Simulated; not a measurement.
# Into the barrier: Lu/MgCl₂/Y

The density of states of Lu/MgCl₂/Y, layer by layer along the current (PBE). Dotted lines bound the barrier, the dashed one is the Fermi level; the scale's end colour stands for higher values too. The parts are Lu hcp (0001), MgCl2 1T layers and Y hcp (0001). To fit on one net, parts of the stack are strained in the plane by up to 3.8 %. The stack stands between vacuum, so its outermost layers are free surfaces.

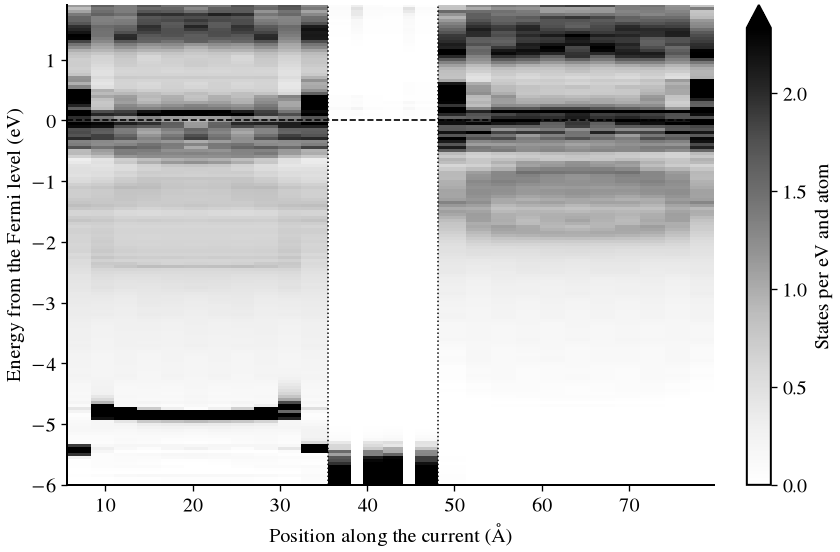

Within 0.15 eV of the Fermi level the layers inside the left electrode have about 1.7 states per eV and atom and those inside the right one about 2.0; the barrier's first layer has 0.025 (Cl), its last one 0.019 (Cl), and those between them about 0.018 (Mg) and about 0.0066 (Cl). Only some of the empty bands were computed, so the map stops below the last of them and may lack states near its top.

Cost of the run (SCF, transmission and DOS, PBE, Y11Lu11Mg2Cl4, 28 atoms, k-mesh 12×12×1, cutoff 420 eV): 9.5 min of wall time on 4 threads of Arm Neoverse V2, shared host.
